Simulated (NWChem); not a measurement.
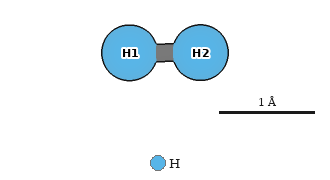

*The structure (ball-and-stick view, seen on its broad side; atoms are numbered from 1 in the order of the input).*

# Run report: H2, single-point calculation

The run: single-point calculation of H2, SMILES [H][H]. Method and program: CCSD(T)/6-31G, RHF (NWChem 7.3.0).

The geometry comes from this level: PBE0-D4/def2-TZVP.

### The input
```
start run
title "H2"
memory 2200 mb
charge 0

geometry units angstroms noautosym nocenter noautoz
H      0.319300    -0.099200     0.165500
H     -0.319300     0.099200    -0.165500
end

basis "ao basis" spherical bse
* library 6-31G
end

scf
thresh 1e-08
maxiter 80
print medium
end

ccsd
maxiter 60
end

task ccsd(t) energy
```

Launched with:
```bash
nwchem run.nw > run.out
```

### Output
```
Northwest Computational Chemistry Package (NWChem) 7.3.0
             --------------------------------------------------------

           Job information
           ---------------

    nwchem branch   = 7.3.0
    use scalapack   = T
    input           = run.nw
    prefix          = run.
    data base       = ./run.db
    status          = startup
    nproc           =        1

           Memory information
           ------------------

    heap     =     72089598 doubles =      550.0 Mbytes
    stack    =     72089595 doubles =      550.0 Mbytes
    global   =    144179200 doubles =     1100.0 Mbytes (distinct from heap & stack)
    total    =    288358393 doubles =     2200.0 Mbytes
    verify   = yes
    hardfail = no

           Directory information
           ---------------------

  0 permanent = .
  0 scratch   = .

                                NWChem Input Module
                                -------------------

                                        H2
                                        --

 Scaling coordinates for geometry "geometry" by  1.889725989
 (inverse scale =  0.529177249)

                             Geometry "geometry" -> ""
                             -------------------------

 Output coordinates in angstroms (scale by  1.889725989 to convert to a.u.)

  No.       Tag          Charge          X              Y              Z
 ---- ---------------- ---------- -------------- -------------- --------------
    1 H                    1.0000     0.31930000    -0.09920000     0.16550000
    2 H                    1.0000    -0.31930000     0.09920000    -0.16550000

      Atomic Mass
      -----------

      H                  1.007825

 Effective nuclear repulsion energy (a.u.)       0.7092142924

            Nuclear Dipole moment (a.u.)
            ----------------------------
        X                 Y               Z
 ---------------- ---------------- ----------------
     0.0000000000     0.0000000000     0.0000000000

            XYZ format geometry
            -------------------
     2
 geometry
 H                     0.31930000    -0.09920000     0.16550000
 H                    -0.31930000     0.09920000    -0.16550000

 Summary of "ao basis" -> "" (spherical)
 ------------------------------------------------------------------------------
       Tag                 Description            Shells   Functions and Types
 ---------------- ------------------------------  ------  ---------------------
 *                           6-31G                    on all atoms

                      Basis "ao basis" -> "ao basis" (spherical)
                      -----
  [basis functions not shown]

 Summary of "ao basis" -> "ao basis" (spherical)
 ------------------------------------------------------------------------------
       Tag                 Description            Shells   Functions and Types
 ---------------- ------------------------------  ------  ---------------------
 H                           6-31G                   2        2   2s

                                 NWChem SCF Module
                                 -----------------

                                        H2

  ao basis        = "ao basis"
  functions       =     4
  atoms           =     2
  closed shells   =     1
  open shells     =     0
  charge          =   0.00
  wavefunction    = RHF
  input vectors   = atomic
  output vectors  = ./run.movecs
  use symmetry    = F
  symmetry adapt  = F

 Summary of "ao basis" -> "ao basis" (spherical)
 ------------------------------------------------------------------------------
       Tag                 Description            Shells   Functions and Types
 ---------------- ------------------------------  ------  ---------------------
 H                           6-31G                   2        2   2s

 Forming initial guess at       0.0s

      Superposition of Atomic Density Guess
      -------------------------------------

 Sum of atomic energies:          -0.99646508

      Non-variational initial energy
      ------------------------------

 Total energy =      -0.846458
 1-e energy   =      -2.214024
 2-e energy   =       0.658352
 HOMO         =      -0.578284
 LUMO         =       0.173717

 Starting SCF solution at       0.0s

 ----------------------------------------------
         Quadratically convergent ROHF

 Convergence threshold     :          1.000E-08
 Maximum no. of iterations :           80
 Final Fock-matrix accuracy:          1.000E-10
 ----------------------------------------------

              iter       energy          gnorm     gmax       time
             ----- ------------------- --------- --------- --------
                 1       -1.1255518324  1.01D-01  1.01D-01      0.0
                 2       -1.1266181483  1.49D-02  1.49D-02      0.0
                 3       -1.1266418315  5.36D-06  5.36D-06      0.0
                 4       -1.1266418315  7.37D-13  7.37D-13      0.0

       Final RHF  results
       ------------------

         Total SCF energy =     -1.126641831498
      One-electron energy =     -2.483795556590
      Two-electron energy =      0.647939432704
 Nuclear repulsion energy =      0.709214292389

        Time for solution =      0.0s

             Final eigenvalues
             -----------------

              1
    1   -0.5940
    2    0.2368
    3    0.7777
    4    1.3964

                       ROHF Final Molecular Orbital Analysis
                       -------------------------------------

 Vector    1  Occ=2.000000D+00  E=-5.939583D-01
              MO Center=  2.8D-17, -1.0D-17,  7.9D-18, r^2= 7.4D-01
   Bfn.  Coefficient  Atom+Function         Bfn.  Coefficient  Atom+Function
  ----- ------------  ---------------      ----- ------------  ---------------
     1      0.325938  1 H  s                  3      0.325938  2 H  s
     2      0.273341  1 H  s                  4      0.273341  2 H  s

 Vector    2  Occ=0.000000D+00  E= 2.368269D-01
              MO Center=  1.1D-15, -3.5D-16,  5.4D-16, r^2= 2.0D+00
   Bfn.  Coefficient  Atom+Function         Bfn.  Coefficient  Atom+Function
  ----- ------------  ---------------      ----- ------------  ---------------
     2      1.699459  1 H  s                  4     -1.699459  2 H  s

 Vector    3  Occ=0.000000D+00  E= 7.776939D-01
              MO Center= -1.1D-15,  3.5D-16, -5.9D-16, r^2= 1.6D+00
   Bfn.  Coefficient  Atom+Function         Bfn.  Coefficient  Atom+Function
  ----- ------------  ---------------      ----- ------------  ---------------
     1      0.769039  1 H  s                  3      0.769039  2 H  s
     2     -0.686636  1 H  s                  4     -0.686636  2 H  s

 Vector    4  Occ=0.000000D+00  E= 1.396363D+00
              MO Center= -4.1D-16,  1.1D-16, -2.0D-16, r^2= 1.0D+00
   Bfn.  Coefficient  Atom+Function         Bfn.  Coefficient  Atom+Function
  ----- ------------  ---------------      ----- ------------  ---------------
     2      1.344717  1 H  s                  4     -1.344717  2 H  s
     1     -1.117620  1 H  s                  3      1.117620  2 H  s

 center of mass
 --------------
 x =   0.00000000 y =   0.00000000 z =   0.00000000

 moments of inertia (a.u.)
 ------------------
           0.267988533735           0.227993982714          -0.380373025597
           0.227993982714           0.931011083589           0.118174143875
          -0.380373025597           0.118174143875           0.804688713870

  Mulliken analysis of the total density
  --------------------------------------

    Atom       Charge   Shell Charges
 -----------   ------   -------------------------------------------------------
    1 H    1     1.00   0.52  0.48
    2 H    1     1.00   0.52  0.48

       Multipole analysis of the density wrt the origin
       ------------------------------------------------

     L   x y z        total         open         nuclear
     -   - - -        -----         ----         -------
     0   0 0 0     -0.000000      0.000000      2.000000

     1   1 0 0     -0.000000      0.000000      0.000000
     1   0 1 0      0.000000      0.000000      0.000000
     1   0 0 1     -0.000000      0.000000      0.000000

     2   2 0 0     -1.291571      0.000000      0.728158
     2   1 1 0     -0.072822      0.000000     -0.226224
     2   1 0 1      0.121493      0.000000      0.377420
     2   0 2 0     -1.503343      0.000000      0.070283
     2   0 1 1     -0.037745      0.000000     -0.117257
     2   0 0 2     -1.462995      0.000000      0.195625

                   Four-Index Transformation
                   -------------------------
          Number of basis functions:              4
          Number of shells:                       4
          Number of occupied orbitals:            1
          Number of occ. correlated orbitals:     1
          Block length:                          16
          Superscript MO index range:      1 -    1
          Subscript MO index range:        1 -    4
          MO coefficients read from:  ./run.movecs
          Number of operator matrices in core:    2
          Half-transformed integrals produced

     Pass:    1     Index range:    1  -    1     Time:      0.00
 ------------------------------------------
 MP2 Energy (coupled cluster initial guess)
 ------------------------------------------
 Reference energy:             -1.126641831497944
 MP2 Corr. energy:             -0.017447928199456
 Total MP2 energy:             -1.144089759697399

 ****************************************************************************
              the segmented parallel ccsd program:    1 nodes
 ****************************************************************************

 level of theory    ccsd(t)
 number of core         0
 number of occupied     1
 number of virtual      3
 number of deleted      0
 total functions        4
 number of shells       4
 basis label          566

   ***** ccsd parameters *****
   iprt   =     0
   convi  =  0.100E-05
   maxit  =    60
   mxvec  =     5
 memory            144178644
  Using  1 OpenMP thread(s) in CCSD
  Failed reading restart vector from ./run.t2
  Using MP2 initial guess vector

 iter     correlation     delta       rms       T2     Non-T2      Main
             energy      energy      error      ampl     ampl      Block
                                                time     time      time
   1     -0.0225707109 -2.257D-02  1.419D-02     0.00     0.00     0.00
   2     -0.0241907893 -1.620D-03  7.439D-03     0.00     0.00     0.00
   3     -0.0250205093 -8.297D-04  6.436D-04     0.00     0.00     0.00
   4     -0.0250557042 -3.519D-05  2.895D-05     0.00     0.00     0.00
   5     -0.0250565266 -8.223D-07  4.835D-06     0.00     0.00     0.00
   6     -0.0250559354  5.912D-07  8.509D-07     0.00     0.00     0.00
                  *************converged*************

 -----------
 CCSD Energy
 -----------
 Reference energy:              -1.126641831497944
 CCSD corr. energy:             -0.025055935373572
 Total CCSD energy:             -1.151697766871516

 --------------------------------
 Spin Component Scaled (SCS) CCSD
 --------------------------------
 Same spin contribution:                  0.000000000000000
 Same spin scaling factor:                1.130000000000000
 Opposite spin contribution:             -0.025055935373572
 Opposite spin scaling fact.:             1.270000000000000
 SCS-CCSD correlation energy:            -0.031821037924437
 Total SCS-CCSD energy:                  -1.158462869422381
 memory            144178644

*********triples calculation*********

nkpass=    1; nvpass=    1; memdrv=            159; memtrn=         112633; memavail=      144178628
 memory available/node                      144178628
 total number of virtual orbitals         3
 number of virtuals per integral pass     3
 number of integral evaluations           1
 number of occupied per triples pass      1
 number of triples passes                 1

 commencing integral evaluation        1 at           0.00
  symmetry use  F
 commencing triples evaluation - blocking       1
 Time for integral evaluation pass     1        0.00
 Time for triples evaluation pass      1        0.00

 pseudo-e(mp4)   0.33881317890172E-20
 pseudo-e(mp5)  -0.10584238651417E-19
        e(t)    -0.71961068623994E-20

 --------------
 CCSD(T) Energy
 --------------
 Reference energy:                      -1.126641831497944

 CCSD corr. energy:                     -0.025055935373572
 T(CCSD) corr. energy:                   0.000000000000000
 Total CCSD+T(CCSD) energy:             -1.151697766871516

 CCSD corr. energy:                     -0.025055935373572
 (T) corr. energy:                      -0.000000000000000
 Total CCSD(T) energy:                  -1.151697766871516

 routine      calls  cpu(0)   cpu-min  cpu-ave  cpu-max   i/o
 aoccsd          1     0.00     0.00     0.00     0.00    0.00
 iterdrv         1     0.00     0.00     0.00     0.00    0.00
 pampt           6     0.00     0.00     0.00     0.00    0.00
 t2pm            6     0.00     0.00     0.00     0.00    0.00
 sxy             6     0.00     0.00     0.00     0.00    0.00
 ints          600     0.00     0.00     0.00     0.00    0.00
 t2eri          60     0.00     0.00     0.00     0.00    0.00
 idx2           60     0.00     0.00     0.00     0.00    0.00
 idx34           6     0.00     0.00     0.00     0.00    0.00
 ht2pm           6     0.00     0.00     0.00     0.00    0.00
 itm             6     0.00     0.00     0.00     0.00    0.00
 pdiis           6     0.00     0.00     0.00     0.00    0.00
 triples         1     0.00     0.00     0.00     0.00    0.00
 rdtrpo          1     0.00     0.00     0.00     0.00    0.00
 trpmos          1     0.00     0.00     0.00     0.00    0.00
 trpdrv          1     0.00     0.00     0.00     0.00    0.00
 dovvv           6     0.00     0.00     0.00     0.00    0.00
 doooo           6     0.00     0.00     0.00     0.00    0.00
 tengy           3     0.00     0.00     0.00     0.00    0.00
 Total                 0.00     0.00     0.00     0.00    0.00

 Task  times  cpu:        0.0s     wall:        0.0s
 Total times  cpu:        0.0s     wall:        0.0s
```

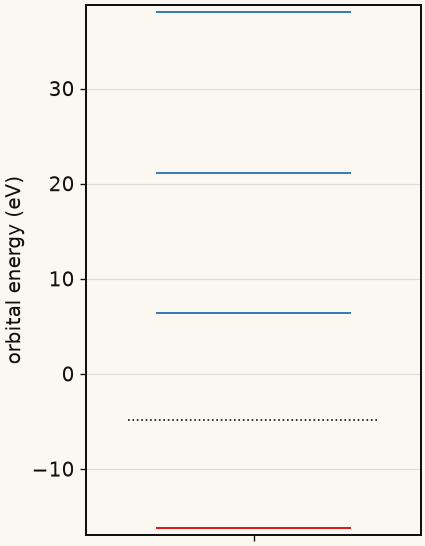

*Orbital energies near the frontier (SCF reference); the dotted line parts filled from empty levels, and levels within 0.02 eV of each other stand side by side.*

Highest filled −16.16 eV, lowest empty 6.44 eV, 22.60 eV apart.

### Key numbers

| quantity | value |
| --- | --- |
| outcome | converged |
| total energy | −1.151698 hartree |
| SCF energy | −1.126642 hartree |
| MP2 energy | −1.144090 hartree |
| CCSD energy | −1.151698 hartree |
| correlation energy | −0.025056 hartree |
| (T) correction | 0.000000 hartree |
| basis functions | 4 |
| HOMO of the SCF reference | −16.16 eV |
| LUMO of the SCF reference | 6.44 eV |
| hardware | 1 thread of Intel Xeon (Sapphire Rapids), 16 GiB of memory available, shared host |
| wall time | 0.64 s |
| peak memory | 0.097 GiB |
